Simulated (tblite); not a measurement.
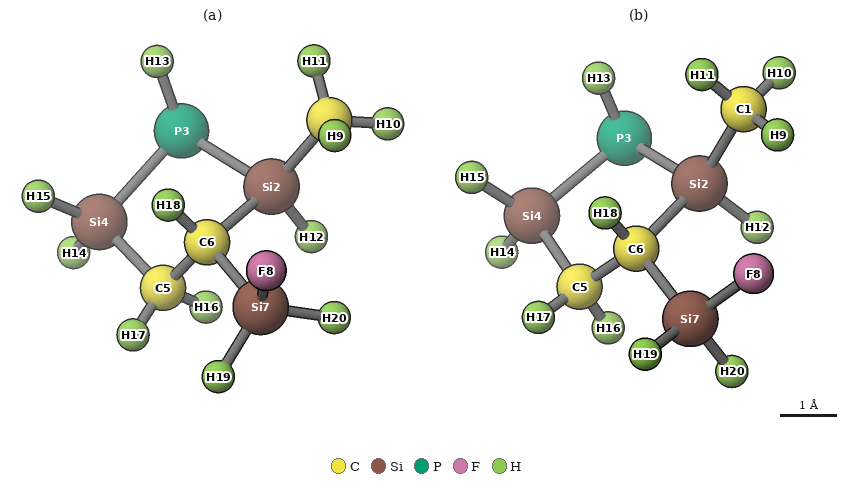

The structure of C₃H₁₂FPSi₃ before (left) and after (right) a relaxation, at one scale.

The picture is a ball-and-stick view, seen at a tilt.

Method: GFN2-xTB geometry optimisation, gas phase (tblite 0.8.0). 

Summarise the run.

Answer. The atom that moves furthest after the best rigid fit is F8 (1.37 Å). Largest moves by element: F 1.37 Å, H 1.14 Å, P 0.50 Å, C 0.36 Å, Si 0.25 Å. Some distances before and after: P3–H13 1.461 → 1.380 Å, C1–Si2 1.827 → 1.897 Å, Si7–F8 1.680 → 1.614 Å, Si4–C5 1.866 → 1.917 Å. Bond angles that change, for instance: Si2–P3–H13 111.2° → 95.8°, Si4–P3–H13 110.5° → 95.7°, P3–Si2–C6 96.1° → 104.6°. Among other motions, torsion angles change about C1–Si2 by about 50°, C6–Si7 by about 45°, C5–C6 by about 20°. After 154 geometry steps the energy has fallen by 90.8 kJ/mol.

The GFN2-xTB geometry optimisation behind this (20 atoms in its input) took 3.1 s of wall time on one thread of Arm Neoverse N1, with a peak memory of 0.18 GiB. The host was shared, so the time is rough.
